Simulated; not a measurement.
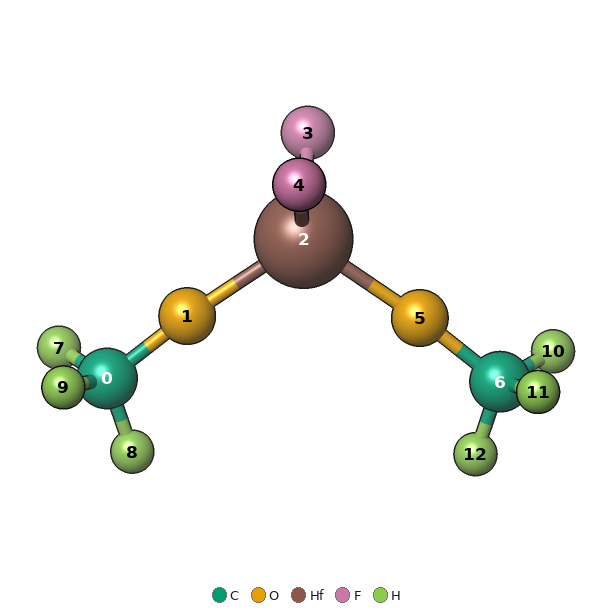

The picture shows the input geometry. Atoms are numbered from 0, in the order of the input.

The calculation was set up as follows.

```yaml
crystal:
  periodic: [false, false, false]
  atoms:
    - {symbol: C, position_ang: [0.085819, -2.423267, 1.258038]}
    - {symbol: O, position_ang: [-0.539596, -1.359019, 0.618540]}
    - {symbol: Hf, position_ang: [-1.268917, 0.164835, -0.266174]}
    - {symbol: F, position_ang: [-2.156110, -0.403552, -1.872396]}
    - {symbol: F, position_ang: [-2.541109, 1.016997, 0.893568]}
    - {symbol: O, position_ang: [0.100667, 1.413273, -0.715992]}
    - {symbol: C, position_ang: [1.167143, 2.259957, -0.996369]}
    - {symbol: H, position_ang: [-0.176134, -3.367739, 0.770991]}
    - {symbol: H, position_ang: [1.174047, -2.307494, 1.226381]}
    - {symbol: H, position_ang: [-0.226511, -2.475862, 2.305721]}
    - {symbol: H, position_ang: [1.175442, 2.523455, -2.058601]}
    - {symbol: H, position_ang: [1.086600, 3.181711, -0.411719]}
    - {symbol: H, position_ang: [2.118650, 1.776704, -0.751998]}
basis:
  gaussian: {orbitals: def2-SVP}
hamiltonian: {xc: {name: r2SCAN}}
correlation: {method: rpa}
md: {timestep: 0.5 fs, n_steps: 20, ensemble: nvt_nose_hoover, temperature: 300, initial_velocities: maxwell_boltzmann, seed: 779}
```

It was started with:

```sh
dft run in.yaml --threads 2 --pin off --events-out ev --progress --plain --max-ram 32768MiB --backend cpu
```

What the program printed:

```
Error: forces are implemented only for Hartree–Fock and Kohn–Sham states of molecules, for MP2, coupled cluster and FCI on these and for active spaces without a correction or with SC-NEVPT2: ask for no forces
```

The program refused the input.

Run time: the run behind this (13 atoms in its input) lasted 0.05 s of wall time on 2 threads of AMD EPYC 7R13. The host was shared with other jobs. The program was a development build.
